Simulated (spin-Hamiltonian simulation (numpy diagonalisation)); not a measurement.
# Repolarisation of muonium with an anisotropic coupling

Computed from the exact levels of a muon and an electron spin that couple to one another. The muon's hyperfine coupling is 103 MHz along its axis and −44.4 MHz across it; the field makes 90° with the axis. In the right-hand plot larger points have a larger amplitude, and those under 0.02 are left out.

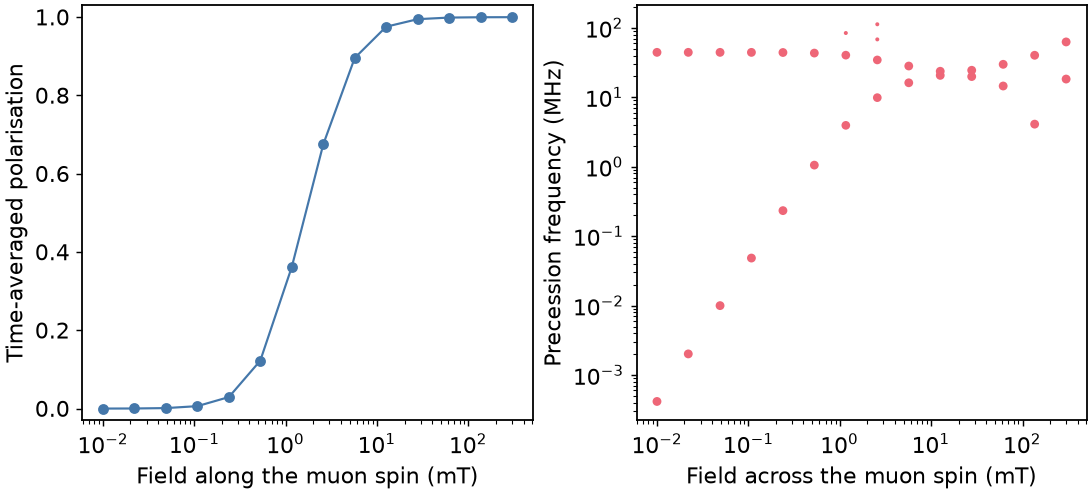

At the lowest field the muon keeps 0 % of its polarisation on average; at 300 mT along its spin it keeps 100 %. The field decouples it from the electron. At 300 mT across the spin two frequencies remain, 18.320 and 62.730 MHz. Their difference, 44.41 MHz, is the coupling for this field direction, |A∥ cos²θ + A⊥ sin²θ|.
